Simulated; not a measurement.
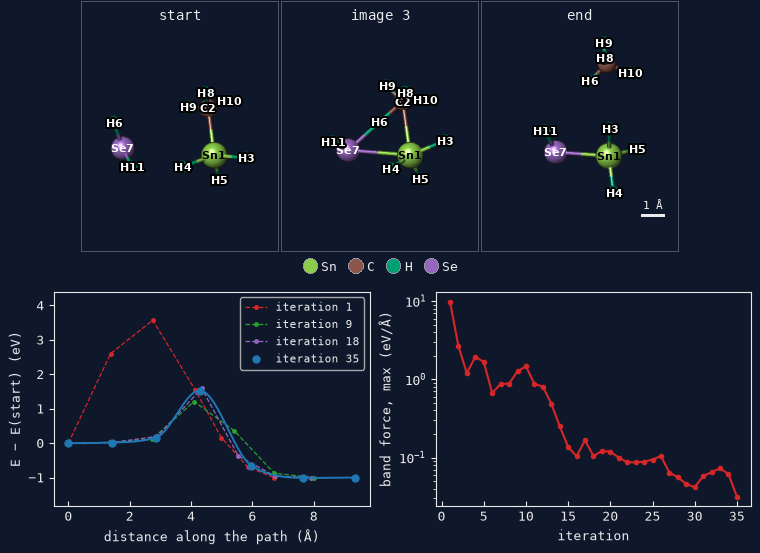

A nudged-elastic-band calculation for CH8SeSn, made up of CH$_{6}$Sn and H2Se. Images are numbered from 0 (start) to 6 (end). The plot follows the band through its iterations. The picture is a ball-and-stick view, seen at a tilt.

Level of theory: RKS PBE/def2-SVP. Run with 5 movable images; climbing image; force threshold 0.05 eV/Å; iteration limit 60; starting path through a guess of the saddle point.

### Judge this run.

The result is final at these settings. The band converged in 35 iterations. The largest component of the band force went from 9.9 to 0.032 eV/Å. The climbing image converged on the top of the path. Its vibrational analysis gives one imaginary mode (1220i cm⁻¹), as a transition state must have. The first iteration put the highest image at 3.57 eV. The energy climbs by 1.53 eV to image 3 and then falls by 2.53 eV, so the end point sits at −1.00 eV. Image 5 lies below both ends, at −1.01 eV, which points to an intermediate minimum that so few images don't resolve.

Limits of the set-up: the start holds two separate molecules, 2.8 Å apart at their closest, whose relative position is a soft coordinate and is computed without a dispersion correction.

Cost: 5.9 min on 2 threads of Arm Neoverse V1, on a shared host, peak memory 0.16 GiB.
